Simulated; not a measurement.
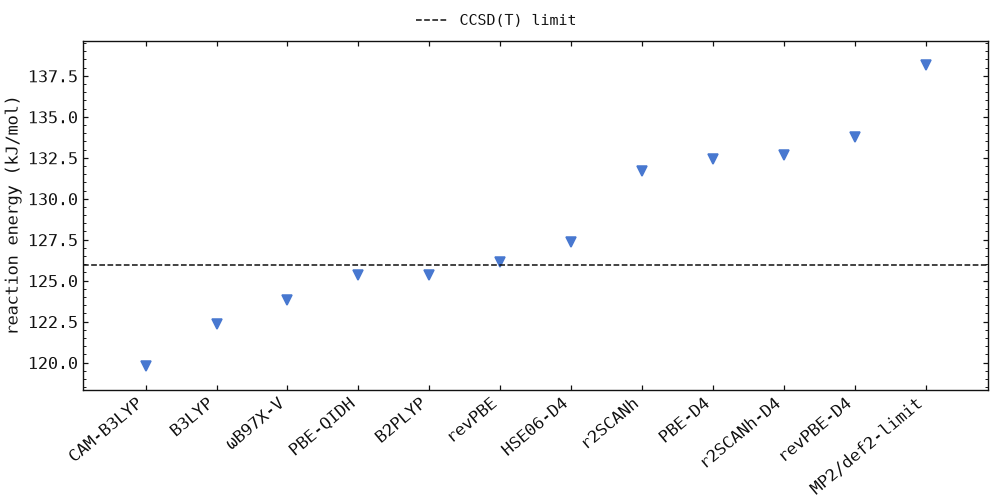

Electronic reaction energy of CH₃ClSi (C[Si]Cl) [singlet] + H₂ ([H][H]) → CH₄Si (C[SiH]) [singlet] + HCl (Cl) (SMILES in brackets) at several levels (functionals in def2-TZVPP unless a basis is named), isolated molecules at PBE0-D4 triple-zeta geometries, minima by their frequencies, no zero-point or thermal terms. The line is frozen-core CCSD(T) at the basis limit (MP2 extrapolated from triple and quadruple zeta, plus CCSD(T) less MP2 in a smaller set). PBE-QIDH and B2PLYP hold a correlation term that converges slowly with the basis, so part of the distance to the limit is basis error. No dispersion term is added to CAM-B3LYP, B3LYP, PBE-QIDH, B2PLYP, revPBE and r2SCANh. The limit lies 7.3 kJ/mol from CCSD(T)/def2-TZVPP, so the line itself is uncertain by a part of that.

> What range do the values span, the line included?

From 119.8 kJ/mol (CAM-B3LYP) to 138.2 kJ/mol (MP2/def2-limit).

> Give the values.

```
         level  kJ/mol  less CCSD(T) limit
     CAM-B3LYP   119.8                −6.2
         B3LYP   122.4                −3.6
       ωB97X-V   123.8                −2.2
      PBE-QIDH   125.4                −0.6
        B2PLYP   125.4                −0.6
        revPBE   126.2                 0.2
      HSE06-D4   127.3                 1.4
       r2SCANh   131.7                 5.7
        PBE-D4   132.4                 6.4
    r2SCANh-D4   132.6                 6.7
     revPBE-D4   133.8                 7.8
MP2/def2-limit   138.2                12.2
 CCSD(T) limit   126.0                 0.0
```
